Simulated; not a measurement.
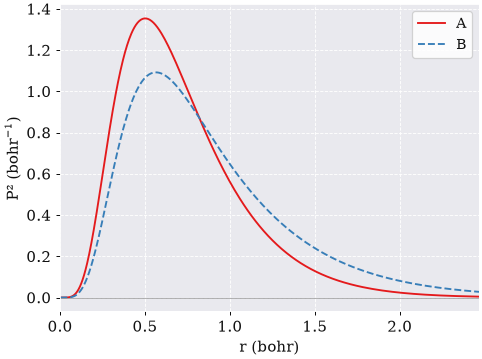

Two nuclei with the same 28 electrons, [Ar] 3d10, were computed: Ge⁴⁺; Zn²⁺. Level of theory: scalar-relativistic Kohn-Sham, LDA (Slater exchange, Perdew-Wang correlation), spin-unpolarised, spherical densities, finite nucleus. Computed with the in-house radial solver.

The plot shows P² of the 3d orbital in both runs (large components where relativistic).

Q: Which curve belongs to which run?

Answer: A is Ge⁴⁺ (⟨r⟩ = 0.717 bohr, eigenvalue −78.4 eV); B is Zn²⁺ (⟨r⟩ = 0.880 bohr, eigenvalue −31.2 eV). The larger nuclear charge pulls the orbital in.

Cost: of two timed runs behind this, the shorter took 1.8 s of wall time and the longer 1.9 s, on one thread (processor not recorded).
